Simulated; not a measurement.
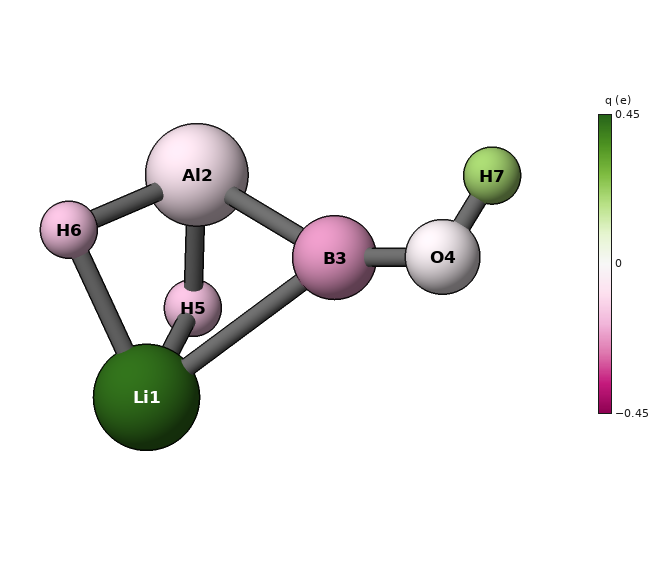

Atoms are coloured by their Mulliken charges. The computed structure is the end point of a PBE-D4/def2-SVP optimisation. No frequency run is at hand to confirm it as a minimum. Level of theory: RKS PBE-D4/def2-SVP.

Give the Mulliken charges atom by atom.

```json
{"atom": "Li1", "value (e)": "0.42"}
{"atom": "Al2", "value (e)": "−0.07"}
{"atom": "B3", "value (e)": "−0.22"}
{"atom": "O4", "value (e)": "−0.03"}
{"atom": "H5", "value (e)": "−0.16"}
{"atom": "H6", "value (e)": "−0.16"}
{"atom": "H7", "value (e)": "0.20"}
```

Mulliken values depend strongly on the basis set and can even reverse the polarity of a bond.

The run behind this (7 atoms in its input) took 51 s (wall time) on 2 threads of Arm Neoverse V2. The host was shared, and the program was a development build.
